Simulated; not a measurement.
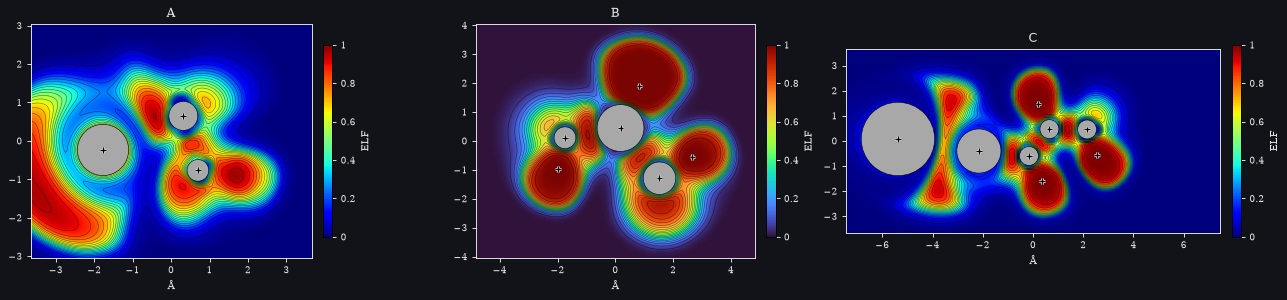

The electron localisation function of 3 systems, each on a plane through atoms (crosses mark nuclei in the plane; grey discs cover the cores).

Computed with an electronic-structure code, isolated molecule in a Gaussian basis; Kohn-Sham density functional theory, functional PBE0.

System 1: CH5AlS (SMILES [CH3][AlH][SH]), the plane of atoms S3, Al2 and H7. Geometry: B3LYP-D3(BJ)/def2-SVP.

```xyz
8

C    -1.1193    0.7058   -1.5076
Al   -1.2663    1.7119    0.1587
S     0.3835    3.0635    0.6923
H    -1.1683   -0.3805   -1.3160
H    -1.9593    0.9428   -2.1842
H    -0.1816    0.9122   -2.0478
H    -2.4964    1.6188    1.1515
H    -0.1756    3.4863    1.8504
```

System 2: CH3InO, the plane of atoms In2, C1 and O3. Geometry: r2SCAN-D4/def2-TZVP; core potentials replace the inner electrons of In.

```xyz
6

C     0.8128   -0.6042   -0.1962
In    0.4037    0.4142    1.7904
O    -0.6393   -0.8106   -0.1568
H     1.3314   -1.5649   -0.2835
H    -0.9857   -1.0282   -1.0297
H     1.0879    0.0366   -1.0420
```

System 3: C3H5KZn, the plane of atoms C2, C3 and Zn5. Geometry: PBE0-D3(BJ)/def2-SVP.

```xyz
10

C    -1.3038    0.0441    2.6105
C     0.1879   -0.0394    2.4829
C     1.0462    0.9873    2.3726
K     6.2052    0.0642    1.9514
Zn    3.0209    0.6964    2.2094
H    -1.6482    1.0896    2.6062
H    -1.8100   -0.4873    1.7851
H    -1.6565   -0.4295    3.5439
H     0.5787   -1.0719    2.4840
H     0.5835    1.9908    2.3788
```

Question: Match each panel to its system.

Answer: Panel A is system 2, CH3InO: the plane holds C, In and O. C–O (1.47 Å): the ELF peaks at about 0.85 between the atoms: a polar covalent bond. Panel B is system 1, CH5AlS: the plane holds C, Al, S and H. C–Al (1.95 Å): the ELF peaks at about 0.95 between the atoms; a polar covalent bond. Panel C is system 3, C3H5KZn: the plane holds C, K, Zn and H. C–C (1.34 Å): the ELF peaks at about 0.90 between the atoms: a multiple bond.

Timing: 3 timed runs behind this (inputs of 6 to 10 atoms) took 3.3 to 14 s of wall time each, on 1 to 2 threads of Arm Neoverse V1. Launch command of the longest: `dft run input.yaml --threads 2 --pin off --max-ram 4350MiB --events-out events.jsonl --progress --plain --runs-dir runs`. The hosts were shared, and the program was a development build.
